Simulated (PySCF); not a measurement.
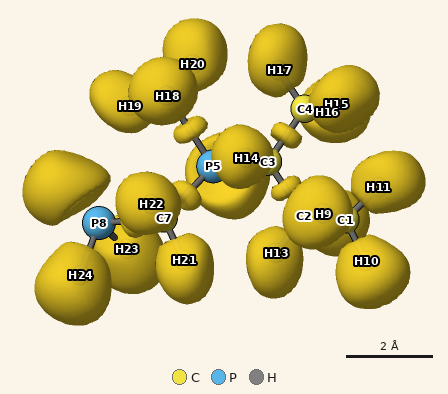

Figure 1: C6H16P2. Isosurface of the ELF at 0.85 (yellow), seen at a tilt. Core shells and regions of very low density are left out.

Geometry: GFN2-xTB.

Level of theory: PySCF 2.14.0, PBE0/pcSseg-1, SCF density, gas phase, non-relativistic.

```xyz
24

C    -2.8171    0.3196   -1.0903
C    -1.4983   -0.4148   -0.8735
C    -0.7174    0.0881    0.3438
C    -1.4572   -0.2073    1.6446
P     0.9672   -0.7505    0.3881
C     1.7342    0.1947    1.7789
C     1.7862    0.1925   -0.9988
P     3.5845   -0.2908   -1.0127
H    -2.6535    1.3949   -1.1276
H    -3.2684    0.0099   -2.0302
H    -3.5234    0.1059   -0.2928
H    -1.6893   -1.4840   -0.7557
H    -0.8842   -0.2890   -1.7686
H    -0.5624    1.1721    0.2509
H    -2.4290    0.2809    1.6563
H    -1.6067   -1.2800    1.7547
H    -0.8948    0.1507    2.5038
H     1.4622    1.2496    1.7378
H     2.8167    0.0946    1.7006
H     1.4194   -0.2322    2.7292
H     1.3291   -0.0734   -1.9539
H     1.7009    1.2729   -0.8428
H     3.3584   -1.6060   -1.4117
H     3.8310    0.1216   -2.3224
```

Question: Describe the localisation domains.

Answer: The surface consists of three regions between bonded C–C atoms (shared pairs), four regions between bonded C–P atoms (shared pairs), 16 regions around hydrogen nuclei and two lobes on P, pointing away from the bonds (lone pairs). Along the contacts the grid gives the following. C–C (1.53 Å): the ELF peaks at about 0.95 between the atoms; a shared electron pair. C–P (1.85 Å): the ELF peaks at about 0.95 between the atoms; a shared electron pair.

Cost: the PBE0/pcSseg-1 NMR shielding run behind this (24 atoms in its input) took 75 s (wall time) on one thread of Arm Neoverse V1, with a peak memory of 1.1 GiB. The host was shared with other jobs.
